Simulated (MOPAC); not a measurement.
Geometry relaxation of C2H3F2N (part 1 of 2)

- system: C2H3F2N
- method: MNDOD, closed shell (MOPAC 23.2.5)

The atoms were displaced at random from an optimised geometry.

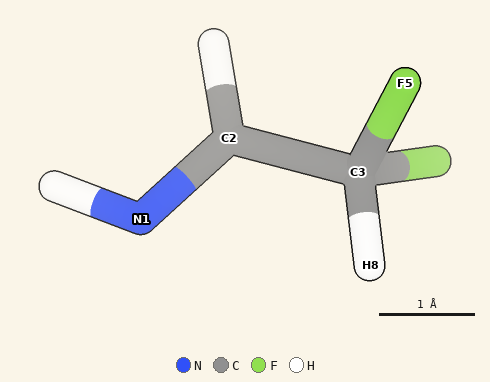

Figure 1. The structure as given in the input (stick view, seen at a tilt; atoms are numbered from 1 in the order of the input).

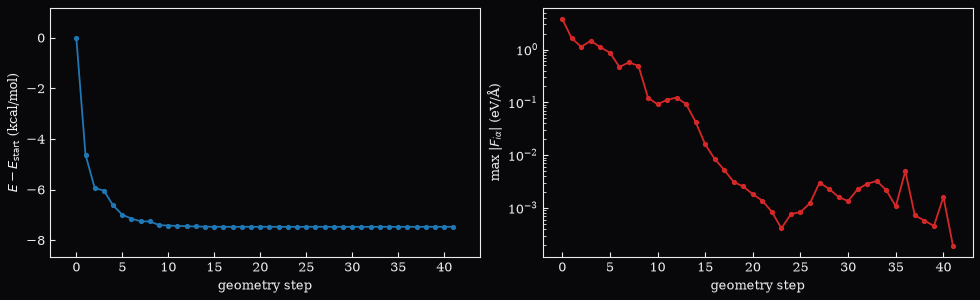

Figure 2. Progress of the relaxation, step by step (steps are counted from 0).

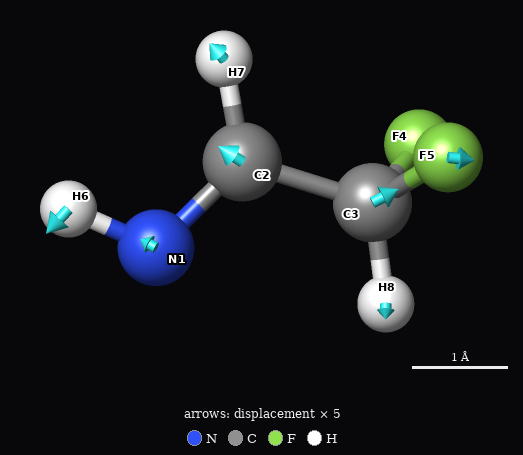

Figure 3. The starting structure with the displacements as teal arrows, magnified 5 times (ball-and-stick view, seen at a tilt). The two geometries are laid on each other by the best rigid fit. H6 moves most after the best rigid fit: 0.071 Å. By element the largest moves are H 0.071 Å, C 0.063 Å, F 0.059 Å, N 0.039 Å. Among the contacts that change: C2–C3 1.453 → 1.558 Å, C3–H8 1.079 → 1.134 Å, N1–H6 1.017 → 1.005 Å, C3–F4 1.366 → 1.356 Å. Among the angles that change: C2–C3–H8 115.3° → 111.0°, C2–N1–H6 111.6° → 114.4°, N1–C2–H7 124.1° → 126.4°. After 41 geometry steps the energy has fallen by 7.47 kcal/mol. Largest force component: 3.8 eV/Å at the start, 0.00019 eV/Å at the end. (Atoms are counted from 1 in the order of the input.)

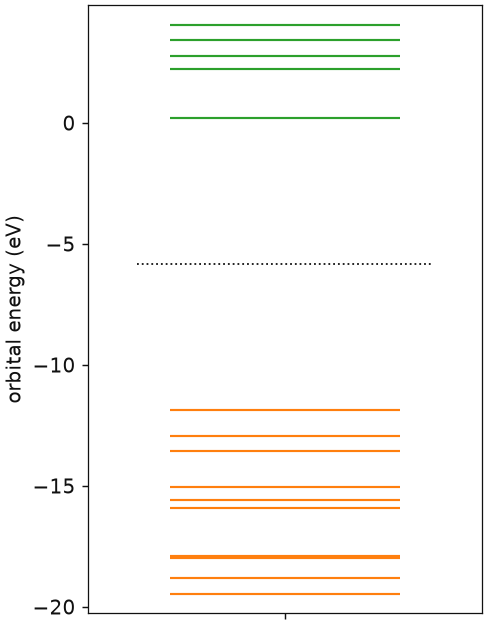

Figure 4. Orbital energies near the frontier; the dotted line parts filled from empty levels, and levels within 0.02 eV of each other stand side by side. Highest filled −11.84 eV, lowest empty 0.20 eV, 12.04 eV apart.

The input and output of the run follow.

### The input (mol.mop)
```
mndod cycles=300 ef gradients precise disp gnorm=0.01 aux(precision=6) t=10m threads=1
MNDOD optimise

N     -1.226629 1     0.899655 1     0.268992 1
C     -0.107023 1     0.501190 1    -0.222150 1
C      0.392004 1    -0.800740 1     0.184925 1
F      0.627456 1    -1.558892 1    -0.926717 1
F      1.634603 1    -0.656698 1     0.753315 1
H     -1.484629 1     1.818048 1    -0.083372 1
H      0.506544 1     1.091617 1    -0.920976 1
H     -0.245435 1    -1.348516 1     0.861736 1
```

Run as:
```bash
mopac mol.mop
```

### The program's output
```
MOPAC v23.2.5
MNDOD CALCULATION RESULTS

 *  MNDOD      - The MNDOD Hamiltonian to be used
 *  PRECISE    - TIGHTER CRITERIA TO BE USED
 *  EF         - USE EF ROUTINE FOR MINIMUM SEARCH
 *  THREADS=1  - MULTI-THREADING NOT USED
 *  CYCLES=    - DO A MAXIMUM OF 300 STEPS
 *  GNORM      - EXIT WHEN GRADIENT NORM DROPS BELOW 0.010
 *  AUX        - OUTPUT AUXILIARY INFORMATION
 *  GRADIENTS  - ALL GRADIENTS TO BE PRINTED
 *  DISP       - PRINT DISPERSION AND HYDROGEN BOND ENERGIES
mndod cycles=300 ef gradients precise disp gnorm=0.01 aux(precision=6) t=10m threads=1
 MNDOD optimise

   ATOM   CHEMICAL          X               Y               Z
  NUMBER   SYMBOL      (ANGSTROMS)     (ANGSTROMS)     (ANGSTROMS)

     1       N         -1.22662900  *   0.89965500  *   0.26899200  *
     2       C         -0.10702300  *   0.50119000  *  -0.22215000  *
     3       C          0.39200400  *  -0.80074000  *   0.18492500  *
     4       F          0.62745600  *  -1.55889200  *  -0.92671700  *
     5       F          1.63460300  *  -0.65669800  *   0.75331500  *
     6       H         -1.48462900  *   1.81804800  *  -0.08337200  *
     7       H          0.50654400  *   1.09161700  *  -0.92097600  *
     8       H         -0.24543500  *  -1.34851600  *   0.86173600  *

          CARTESIAN COORDINATES

    NO.       ATOM           X           Y           Z

     1         N         -1.2266      0.8997      0.2690
     2         C         -0.1070      0.5012     -0.2221
     3         C          0.3920     -0.8007      0.1849
     4         F          0.6275     -1.5589     -0.9267
     5         F          1.6346     -0.6567      0.7533
     6         H         -1.4846      1.8180     -0.0834
     7         H          0.5065      1.0916     -0.9210
     8         H         -0.2454     -1.3485      0.8617

           Empirical Formula: C2 H3 N F2  =     8 atoms

      MOLECULAR POINT GROUP   :   Cs

      RHF CALCULATION, NO. OF DOUBLY OCCUPIED LEVELS = 15

          Geometry optimization using EF

          DIAGONAL MATRIX USED AS START HESSIAN

 CYCLE:     1 TIME:   0.000 TIME LEFT: 10.00M  GRAD.:   156.337 HEAT: -75.65435
 CYCLE:     2 TIME:   0.008 TIME LEFT: 10.00M  GRAD.:    99.228 HEAT: -80.27786
 CYCLE:     3 TIME:   0.000 TIME LEFT: 10.00M  GRAD.:    61.848 HEAT: -81.59286
 CYCLE:     4 TIME:   0.000 TIME LEFT: 10.00M  GRAD.:    64.778 HEAT: -81.69413
 CYCLE:     5 TIME:   0.008 TIME LEFT: 10.00M  GRAD.:    50.911 HEAT: -82.28040
 CYCLE:     6 TIME:   0.000 TIME LEFT: 10.00M  GRAD.:    39.140 HEAT: -82.64647
 CYCLE:     7 TIME:   0.000 TIME LEFT: 10.00M  GRAD.:    24.893 HEAT: -82.80001
 CYCLE:     8 TIME:   0.008 TIME LEFT: 10.00M  GRAD.:    23.297 HEAT: -82.90767
 CYCLE:     9 TIME:   0.000 TIME LEFT: 10.00M  GRAD.:    24.166 HEAT: -82.91187
 CYCLE:    10 TIME:   0.000 TIME LEFT: 10.00M  GRAD.:     7.330 HEAT: -83.05505
 CYCLE:    11 TIME:   0.000 TIME LEFT: 10.00M  GRAD.:     5.273 HEAT: -83.07499
 CYCLE:    12 TIME:   0.000 TIME LEFT: 10.00M  GRAD.:     4.467 HEAT: -83.09015
 CYCLE:    13 TIME:   0.008 TIME LEFT: 10.00M  GRAD.:     4.854 HEAT: -83.09990
 CYCLE:    14 TIME:   0.000 TIME LEFT: 10.00M  GRAD.:     4.500 HEAT: -83.11102
 CYCLE:    15 TIME:   0.000 TIME LEFT: 10.00M  GRAD.:     1.934 HEAT: -83.11948
 CYCLE:    16 TIME:   0.000 TIME LEFT: 10.00M  GRAD.:     0.969 HEAT: -83.12321
 CYCLE:    17 TIME:   0.008 TIME LEFT: 10.00M  GRAD.:     0.450 HEAT: -83.12408
 CYCLE:    18 TIME:   0.000 TIME LEFT: 10.00M  GRAD.:     0.289 HEAT: -83.12435
 CYCLE:    19 TIME:   0.000 TIME LEFT: 10.00M  GRAD.:     0.187 HEAT: -83.12448
 CYCLE:    20 TIME:   0.000 TIME LEFT: 10.00M  GRAD.:     0.115 HEAT: -83.12451
 CYCLE:    21 TIME:   0.000 TIME LEFT: 10.00M  GRAD.:     0.084 HEAT: -83.12453
 CYCLE:    22 TIME:   0.008 TIME LEFT: 10.00M  GRAD.:     0.064 HEAT: -83.12454
 CYCLE:    23 TIME:   0.000 TIME LEFT: 10.00M  GRAD.:     0.034 HEAT: -83.12455
 CYCLE:    24 TIME:   0.000 TIME LEFT: 10.00M  GRAD.:     0.025 HEAT: -83.12455
 CYCLE:    25 TIME:   0.000 TIME LEFT: 10.00M  GRAD.:     0.032 HEAT: -83.12455
 CYCLE:    26 TIME:   0.000 TIME LEFT: 10.00M  GRAD.:     0.036 HEAT: -83.12455
 CYCLE:    27 TIME:   0.008 TIME LEFT: 10.00M  GRAD.:     0.048 HEAT: -83.12456
 CYCLE:    28 TIME:   0.000 TIME LEFT: 10.00M  GRAD.:     0.121 HEAT: -83.12456
 CYCLE:    29 TIME:   0.000 TIME LEFT: 10.00M  GRAD.:     0.085 HEAT: -83.12457
 CYCLE:    30 TIME:   0.000 TIME LEFT: 10.00M  GRAD.:     0.090 HEAT: -83.12450
 CYCLE:    31 TIME:   0.008 TIME LEFT: 10.00M  GRAD.:     0.051 HEAT: -83.12459
 CYCLE:    32 TIME:   0.000 TIME LEFT: 10.00M  GRAD.:     0.083 HEAT: -83.12459
 CYCLE:    33 TIME:   0.000 TIME LEFT: 10.00M  GRAD.:     0.107 HEAT: -83.12461
 CYCLE:    34 TIME:   0.000 TIME LEFT: 10.00M  GRAD.:     0.127 HEAT: -83.12464
 CYCLE:    35 TIME:   0.008 TIME LEFT: 10.00M  GRAD.:     0.117 HEAT: -83.12475
 CYCLE:    36 TIME:   0.000 TIME LEFT: 10.00M  GRAD.:     0.069 HEAT: -83.12478
 CYCLE:    37 TIME:   0.000 TIME LEFT: 10.00M  GRAD.:     0.203 HEAT: -83.12476
 CYCLE:    38 TIME:   0.000 TIME LEFT: 10.00M  GRAD.:     0.028 HEAT: -83.12482
 CYCLE:    39 TIME:   0.000 TIME LEFT: 10.00M  GRAD.:     0.021 HEAT: -83.12482
 CYCLE:    40 TIME:   0.008 TIME LEFT: 10.00M  GRAD.:     0.020 HEAT: -83.12482
 CYCLE:    41 TIME:   0.000 TIME LEFT: 10.00M  GRAD.:     0.056 HEAT: -83.12479
 CYCLE:    42 TIME:   0.000 TIME LEFT: 10.00M  GRAD.:     0.010 HEAT: -83.12481

     GRADIENT =  0.00977 IS LESS THAN CUTOFF =  0.01000

 -------------------------------------------------------------------------------
 mndod cycles=300 ef gradients precise disp gnorm=0.01 aux(precision=6) t=10m threads=1
 MNDOD optimise

     GEOMETRY OPTIMISED USING EIGENVECTOR FOLLOWING (EF).
     SCF FIELD WAS ACHIEVED

                              MNDOD CALCULATION

          FINAL HEAT OF FORMATION =        -83.12481 KCAL/MOL =    -347.79419 KJ/MOL

          TOTAL ENERGY            =     -33770.42016 KCAL/MOL = ELECTRONIC ENERGY + CORE-CORE REPULSION
          ENERGY OF ATOMS         =      33687.29535 KCAL/MOL
                              SUM =        -83.12481 KCAL/MOL
          DISPERSION ENERGY       =          0.00000 KCAL/MOL
                              SUM =        -83.12481 KCAL/MOL = FINAL HEAT OF FORMATION

          TOTAL ENERGY            =      -1464.39531 EV
          ELECTRONIC ENERGY       =      -3771.68293 EV
          CORE-CORE REPULSION     =       2307.28762 EV
          COSMO AREA              =        103.17 SQUARE ANGSTROMS
          COSMO VOLUME            =         85.60 CUBIC ANGSTROMS

          GRADIENT NORM           =          0.00977          =       0.00345 PER ATOM
          IONIZATION POTENTIAL    =         11.842055 EV
          HOMO LUMO ENERGIES (EV) =        -11.842  0.203
          NO. OF FILLED LEVELS    =         15
          MOLECULAR WEIGHT        =         79.0492         POINT GROUP:  Cs

          MOLECULAR DIMENSIONS (Angstroms)

            Atom       Atom       Distance
            H     6    F     5     4.17559
            H     8    H     7     2.92098
            F     4    F     5     2.07498

          SCF CALCULATIONS        =         46

          WALL-CLOCK TIME         =      0.094 SECONDS
          COMPUTATION TIME        =      0.093 SECONDS

       FINAL  POINT  AND  DERIVATIVES

   PARAMETER     ATOM    TYPE            VALUE        GRADIENT
      1          1  N    CARTESIAN X    -1.256739      0.002984  KCAL/ANGSTROM
      2          1  N    CARTESIAN Y     0.924968     -0.001527  KCAL/ANGSTROM
      3          1  N    CARTESIAN Z     0.255462     -0.004283  KCAL/ANGSTROM
      4          2  C    CARTESIAN X    -0.125483     -0.001934  KCAL/ANGSTROM
      5          2  C    CARTESIAN Y     0.570146      0.004428  KCAL/ANGSTROM
      6          2  C    CARTESIAN Z    -0.233480      0.003554  KCAL/ANGSTROM
      7          3  C    CARTESIAN X     0.439110      0.002215  KCAL/ANGSTROM
      8          3  C    CARTESIAN Y    -0.823131     -0.001834  KCAL/ANGSTROM
      9          3  C    CARTESIAN Z     0.175193      0.000567  KCAL/ANGSTROM
     10          4  F    CARTESIAN X     0.635256     -0.001425  KCAL/ANGSTROM
     11          4  F    CARTESIAN Y    -1.598747     -0.000768  KCAL/ANGSTROM
     12          4  F    CARTESIAN Z    -0.920136      0.000922  KCAL/ANGSTROM
     13          5  F    CARTESIAN X     1.656065      0.001648  KCAL/ANGSTROM
     14          5  F    CARTESIAN Y    -0.692392      0.000668  KCAL/ANGSTROM
     15          5  F    CARTESIAN Z     0.759793     -0.002360  KCAL/ANGSTROM
     16          6  H    CARTESIAN X    -1.571896     -0.000836  KCAL/ANGSTROM
     17          6  H    CARTESIAN Y     1.832023      0.000335  KCAL/ANGSTROM
     18          6  H    CARTESIAN Z    -0.042190     -0.000118  KCAL/ANGSTROM
     19          7  H    CARTESIAN X     0.498868     -0.000622  KCAL/ANGSTROM
     20          7  H    CARTESIAN Y     1.155390      0.000098  KCAL/ANGSTROM
     21          7  H    CARTESIAN Z    -0.922658      0.001279  KCAL/ANGSTROM
     22          8  H    CARTESIAN X    -0.264180     -0.002030  KCAL/ANGSTROM
     23          8  H    CARTESIAN Y    -1.353366     -0.001401  KCAL/ANGSTROM
     24          8  H    CARTESIAN Z     0.888686      0.000440  KCAL/ANGSTROM

   ATOM   CHEMICAL          X               Y               Z
  NUMBER   SYMBOL      (ANGSTROMS)     (ANGSTROMS)     (ANGSTROMS)

     1       N         -1.25673926  *   0.92496793  *   0.25546161  *
     2       C         -0.12548292  *   0.57014570  *  -0.23347999  *
     3       C          0.43911027  *  -0.82313100  *   0.17519290  *
     4       F          0.63525620  *  -1.59874703  *  -0.92013621  *
     5       F          1.65606506  *  -0.69239249  *   0.75979334  *
     6       H         -1.57189580  *   1.83202289  *  -0.04219016  *
     7       H          0.49886761  *   1.15539014  *  -0.92265752  *
     8       H         -0.26417962  *  -1.35336630  *   0.88868556  *

                             CARTESIAN COORDINATES

   1    N       -1.256739261     0.924967934     0.255461609
   2    C       -0.125482916     0.570145695    -0.233479995
   3    C        0.439110275    -0.823130997     0.175192905
   4    F        0.635256195    -1.598747032    -0.920136210
   5    F        1.656065062    -0.692392486     0.759793336
   6    H       -1.571895802     1.832022888    -0.042190165
   7    H        0.498867612     1.155390137    -0.922657520
   8    H       -0.264179616    -1.353366298     0.888685564

           Empirical Formula: C2 H3 N F2  =     8 atoms

      MOLECULAR POINT GROUP   :   Cs

                  EIGENVALUES
 -49.32809 -43.48401 -37.82740 -27.26213 -22.39505 -19.46277 -18.82319 -17.97000
 -17.89740 -15.93132 -15.56622 -15.02886 -13.55056 -12.93687 -11.84206   0.20345
   2.22277   2.77795   3.43758   4.06973   4.11018   4.42419   6.22219

              NET ATOMIC CHARGES AND DIPOLE CONTRIBUTIONS

  ATOM NO.   TYPE          CHARGE      No. of ELECS.   s-Pop       p-Pop
    1          N          -0.196853        5.1969     1.72060     3.47625
    2          C          -0.010237        4.0102     1.26089     2.74935
    3          C           0.438044        3.5620     1.18762     2.37433
    4          F          -0.239060        7.2391     1.89238     5.34668
    5          F          -0.239122        7.2391     1.89238     5.34674
    6          H           0.115033        0.8850     0.88497
    7          H           0.069875        0.9301     0.93012
    8          H           0.062320        0.9377     0.93768
 DIPOLE           X         Y         Z       TOTAL
 POINT-CHG.    -1.293     0.991     0.255     1.649
 HYBRID         0.403     0.812    -0.677     1.132
 SUM           -0.891     1.804    -0.422     2.055

          ATOMIC ORBITAL ELECTRON POPULATIONS

     Atom    s        px        py        pz
    1  N   1.72060   1.11012   1.16479   1.20134
    2  C   1.26089   0.91337   0.92643   0.90955
    3  C   1.18762   0.76723   0.84825   0.75886
    4  F   1.89238   1.95806   1.78310   1.60552
    5  F   1.89238   1.51895   1.96632   1.86146
    6  H   0.88497
    7  H   0.93012
    8  H   0.93768

 *                    *
 * JOB ENDED NORMALLY *
 *                    *

 TOTAL JOB TIME:             0.09 SECONDS

 == MOPAC DONE ==
```

### Trajectory as extended XYZ (Å, eV, eV/Å), 42 frames, from step=0 to step=41
```
8
Properties=species:S:1:pos:R:3:forces:R:3 step=0 energy=-3.28068
N    -1.2266    0.8997    0.2690   -0.3319   0.8779  -0.3632
C    -0.1070    0.5012   -0.2221   -1.7790   3.7812  -0.8061
C     0.3920   -0.8007    0.1849    3.8192  -2.6040  -0.5222
F     0.6275   -1.5589   -0.9267   -0.0683  -0.4502  -0.0228
F     1.6346   -0.6567    0.7533   -0.2716  -0.2468   0.1571
H    -1.4846    1.8180   -0.0834   -0.1158  -0.3608   0.3106
H     0.5065    1.0916   -0.9210    0.0432   0.0377  -0.1040
H    -0.2454   -1.3485    0.8617   -1.2958  -1.0349   1.3507
8
Properties=species:S:1:pos:R:3:forces:R:3 step=1 energy=-3.48118
N    -1.2342    0.9080    0.2684   -1.4515   0.7974   0.4282
C    -0.1314    0.5596   -0.2341    1.4230  -1.6340  -0.0079
C     0.4370   -0.8451    0.1773   -1.1319   1.4894   0.5740
F     0.6260   -1.5676   -0.9243    0.4090  -1.3044  -1.2962
F     1.6306   -0.6606    0.7585    1.2326  -0.2131   0.5539
H    -1.4874    1.8105   -0.0749   -0.6709   0.5064   0.1729
H     0.5058    1.0918   -0.9219    0.3389   0.6112  -0.5614
H    -0.2608   -1.3664    0.8906   -0.1493  -0.2529   0.1366
8
Properties=species:S:1:pos:R:3:forces:R:3 step=2 energy=-3.53820
N    -1.2521    0.9226    0.2750    1.1270  -0.5253  -0.4765
C    -0.1243    0.5528   -0.2382   -0.8425  -0.3376   0.8155
C     0.4353   -0.8331    0.1861   -0.2427  -0.2849  -0.8946
F     0.6289   -1.5861   -0.9461    0.0744   0.3097   1.1093
F     1.6410   -0.6604    0.7700    0.2878  -0.3678  -0.0050
H    -1.4954    1.8160   -0.0700   -0.6584   0.8454  -0.0423
H     0.5085    1.1009   -0.9329    0.0614   0.3467  -0.2759
H    -0.2660   -1.3737    0.9010    0.1930   0.0139  -0.2305
8
Properties=species:S:1:pos:R:3:forces:R:3 step=3 energy=-3.54259
N    -1.2496    0.9227    0.2665   -0.1847   0.3696  -0.0206
C    -0.1293    0.5418   -0.2178    0.4707   0.9190  -1.1098
C     0.4271   -0.8265    0.1627    0.7911  -0.5436   1.4696
F     0.6305   -1.5855   -0.9336    0.2001  -0.2776  -0.1209
F     1.6502   -0.6645    0.7705   -0.7840  -0.3811  -0.5580
H    -1.5082    1.8360   -0.0680   -0.2524   0.0387   0.1391
H     0.5105    1.1136   -0.9464   -0.5532  -0.2997   0.6048
H    -0.2658   -1.3761    0.8978    0.3125   0.1745  -0.4043
8
Properties=species:S:1:pos:R:3:forces:R:3 step=4 energy=-3.56802
N    -1.2469    0.9199    0.2619   -0.8007   1.1057  -0.0386
C    -0.1323    0.5482   -0.2289    0.7148   0.1314  -0.4096
C     0.4298   -0.8322    0.1902    0.2682   0.0946  -0.9624
F     0.6360   -1.5808   -0.9274    0.0315  -0.1839   0.1252
F     1.6455   -0.6723    0.7559    0.3845  -0.1402   0.3381
H    -1.5197    1.8509   -0.0609   -0.0499  -0.6015   0.2875
H     0.5048    1.1173   -0.9344   -0.2163  -0.0926   0.1803
H    -0.2604   -1.3736    0.8760   -0.3322  -0.3134   0.4796
8
Properties=species:S:1:pos:R:3:forces:R:3 step=5 energy=-3.58389
N    -1.2565    0.9289    0.2652    0.7766  -0.1263  -0.3932
C    -0.1272    0.5503   -0.2353   -0.8751   0.2353   0.5324
C     0.4344   -0.8342    0.1804   -0.1521   0.3363  -0.0276
F     0.6374   -1.5829   -0.9233    0.1498  -0.5242  -0.4263
F     1.6465   -0.6747    0.7579    0.3432  -0.1308   0.2593
H    -1.5221    1.8429   -0.0543   -0.2172   0.0870   0.0470
H     0.5000    1.1151   -0.9283    0.0737   0.2040  -0.1744
H    -0.2617   -1.3772    0.8806   -0.0989  -0.0813   0.1828
8
Properties=species:S:1:pos:R:3:forces:R:3 step=6 energy=-3.59055
N    -1.2547    0.9328    0.2599   -0.1274  -0.2074   0.2605
C    -0.1351    0.5566   -0.2275    0.3977  -0.1753  -0.1958
C     0.4357   -0.8286    0.1783   -0.0076  -0.3543  -0.1304
F     0.6381   -1.5938   -0.9313    0.0230   0.1744   0.4131
F     1.6513   -0.6752    0.7629   -0.1138  -0.1625  -0.0758
H    -1.5256    1.8385   -0.0493   -0.3318   0.4688  -0.0970
H     0.4976    1.1167   -0.9288   -0.0113   0.1321  -0.0388
H    -0.2640   -1.3804    0.8887    0.1712   0.1243  -0.1360
8
Properties=species:S:1:pos:R:3:forces:R:3 step=7 energy=-3.59522
N    -1.2537    0.9301    0.2658   -0.2116   0.5705  -0.1782
C    -0.1362    0.5575   -0.2358    0.2426  -0.1109   0.0358
C     0.4332   -0.8292    0.1739    0.3136  -0.0854   0.1661
F     0.6408   -1.5946   -0.9265    0.0556  -0.0332   0.0665
F     1.6526   -0.6785    0.7646   -0.3744  -0.1247  -0.1898
H    -1.5353    1.8541   -0.0499   -0.0335  -0.3844   0.1978
H     0.4971    1.1251   -0.9305   -0.0494   0.0863  -0.0526
H    -0.2622   -1.3781    0.8843    0.0571   0.0817  -0.0455
8
Properties=species:S:1:pos:R:3:forces:R:3 step=8 energy=-3.59540
N    -1.2577    0.9372    0.2607    0.2582  -0.0971  -0.0374
C    -0.1337    0.5532   -0.2299   -0.0580   0.4921  -0.2259
C     0.4371   -0.8332    0.1774   -0.2547   0.2193  -0.0856
F     0.6450   -1.5933   -0.9210    0.0476  -0.2906  -0.3213
F     1.6481   -0.6818    0.7566    0.3809  -0.0193   0.2712
H    -1.5424    1.8540   -0.0405   -0.0361  -0.0452  -0.0163
H     0.4959    1.1331   -0.9366   -0.2204  -0.1831   0.2482
H    -0.2597   -1.3750    0.8789   -0.1174  -0.0761   0.1671
8
Properties=species:S:1:pos:R:3:forces:R:3 step=9 energy=-3.60161
N    -1.2561    0.9359    0.2611    0.0903  -0.0867   0.0346
C    -0.1341    0.5593   -0.2338   -0.0750  -0.0439   0.0994
C     0.4353   -0.8306    0.1752    0.0099   0.0353  -0.0545
F     0.6447   -1.5976   -0.9234   -0.0010  -0.0551  -0.0253
F     1.6499   -0.6816    0.7598    0.0414  -0.0447   0.0555
H    -1.5434    1.8501   -0.0376   -0.0946   0.0640  -0.0272
H     0.4922    1.1296   -0.9274    0.0746   0.1227  -0.1187
H    -0.2597   -1.3746    0.8834   -0.0456   0.0085   0.0363
```
